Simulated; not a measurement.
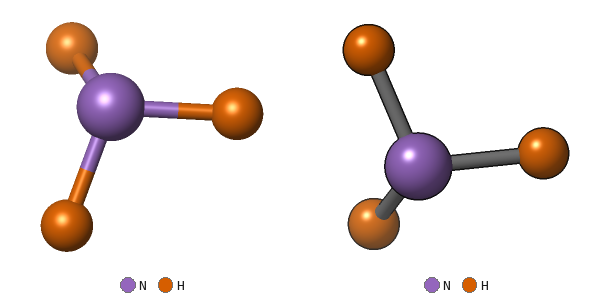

The same structure drawn twice, from different directions.

The computed structure is the end point of a PBE0-D4/def2-TZVP optimisation.

**Give the formula.**

NH₃, 4 atoms: 1 nitrogen and 3 hydrogen.

**What is the point group of this geometry?**

C3v.

**Count the bonded pairs by element.**

3 N–H. Sticks follow a distance rule.

**How many atoms are distinct by symmetry?**

2: 1 N, 3 H.

The parts below concern this one geometry. Atoms keep their numbers from picture to picture.

## Geometry

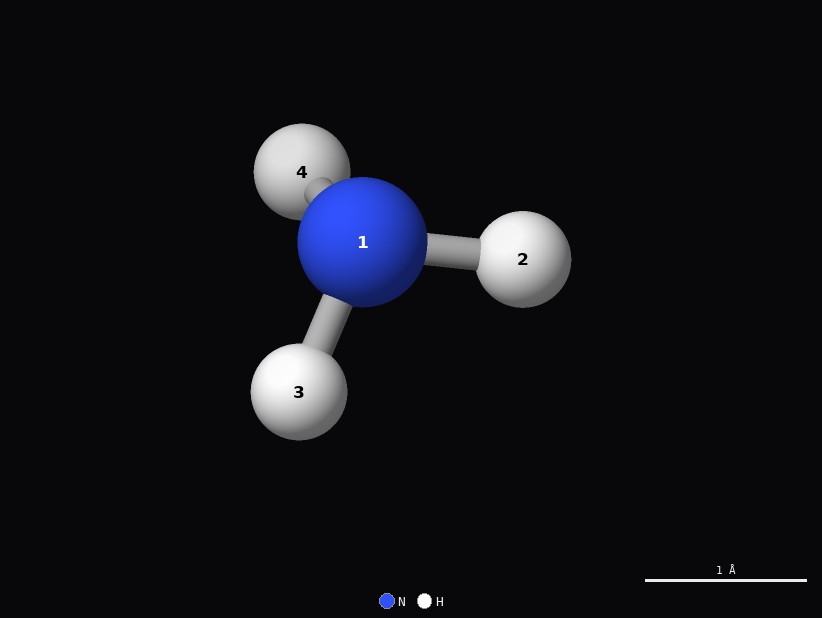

Numbered structure.

Give the bond lengths.

```csv
bond,length (Å)
N1–H2,1.012
N1–H3,1.012
N1–H4,1.012
```

## Electronic properties

Level of theory: RKS PBE0-D4/def2-TZVP.

What does the calculation give?

- dipole moment: 1.69 D
- harmonic zero-point energy: 90.5 kJ/mol

## Vibrations

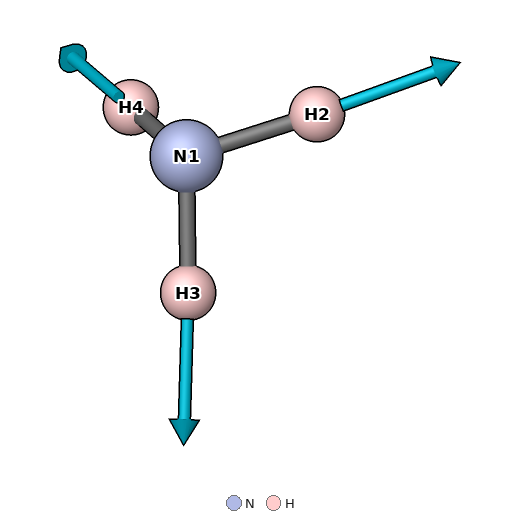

The arrows show one normal mode. Harmonic vibrations computed with RKS PBE0-D4/def2-TZVP at a stationary point of the same level.

**Describe the motion.**

Mostly in-phase stretching of 3 N–H bonds.

**At what wavenumber does it lie?**

3503 cm⁻¹; it is mode 4 of 6 counted from the lowest.

## Charges

The questions are on Mulliken charges. Level of theory: RKS PBE0-D4/def2-TZVP.

List the Mulliken charges.

```csv
atom,value (e)
N1,−0.70
H2,0.23
H3,0.23
H4,0.23
```

Mulliken values depend strongly on the basis set and can even reverse the polarity of a bond.

Wall time of the runs with 4 atoms in the input: PBE0-D4/def2-TZVP relaxation, 0.5 s; PBE0-D4/def2-TZVP vibrational analysis, 1.1 s. They ran on 8 threads of Arm Neoverse V1. Launch command: `dft run in.yaml --threads 8 --pin off --events-out ev --progress --plain --max-ram 19148MiB`. The times give a sense of scale, and aren't a controlled comparison. The hosts were shared with other jobs. The program was a development build.
